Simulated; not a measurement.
# 1T-BiTeI, 1 layers: how its atoms lie

1T-BiTeI, 1 layers; a = 4.339 Å in the plane. Cell and atoms were relaxed with PBE with D3(BJ) dispersion.

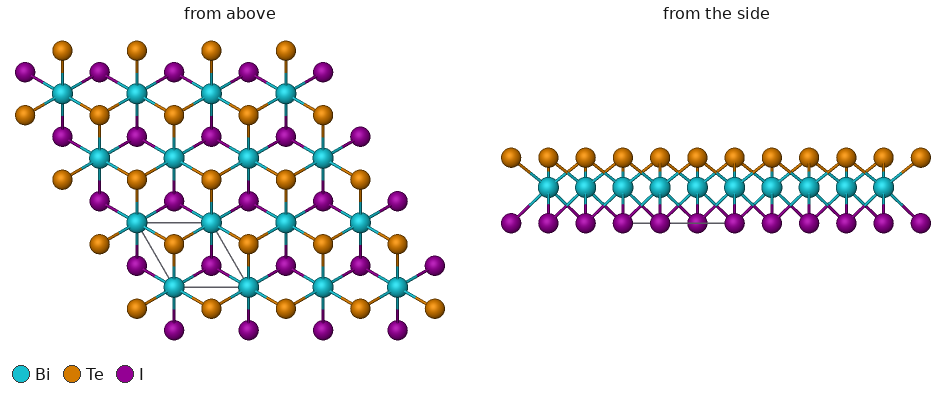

From bottom to top the planes hold I, Bi, Te, and the layer measures 3.82 Å from the lowest to the highest nuclei. Around each Bi lie three Te and three I, at the corners of a distorted octahedron, three at 3.05 Å and three at 3.26 Å. Seen from above, the upper and lower neighbours of Bi show at different places, turned by about 60°, which tells the octahedron from a prism.

Measured cost: 5.6 min on 2 threads of Arm Neoverse N1, shared host (cell relaxation, PBE-D3(BJ), BiTeI, 3 atoms, k-mesh 12×12×1, cutoff 420 eV).
